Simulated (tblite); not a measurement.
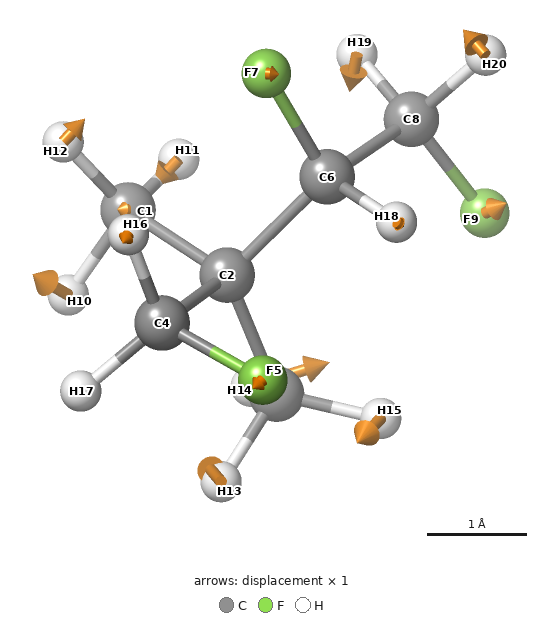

A relaxation of C₆H₁₁F₃. The starting structure is drawn; orange arrows show the displacements, at their true length. The two geometries are superimposed by the best rigid fit.

A ball-and-stick model, seen from a free direction.

These are results of GFN2-xTB geometry optimisation, gas phase in tblite 0.8.0, not measurements. 

Question: Which element moves most?

Answer: Hydrogen: up to 0.84 Å, against 0.30 Å for fluorine.

Question: Describe the change and its energy.

Answer: The energy falls by 0.692 eV in 83 geometry steps. The atom that moves furthest after the best rigid fit is an H atom (0.84 Å). Largest moves by element: H 0.84 Å, F 0.30 Å, C 0.13 Å. Among the contacts that change: C–C 1.470 → 1.543 Å, C–H 1.141 → 1.087 Å, C–H 1.122 → 1.086 Å, C–C 1.497 → 1.529 Å. Bond angles that change, for instance: C–C–H 117.5° → 110.4°, C–C–C 116.0° → 110.0°, F–C–H 112.5° → 106.6°. Groups turn about C–C by about 40°, C–C by about 25°, C–C by about 25°. Cost: 0.91 s on 1 thread of Arm Neoverse N1, with other jobs on the host.
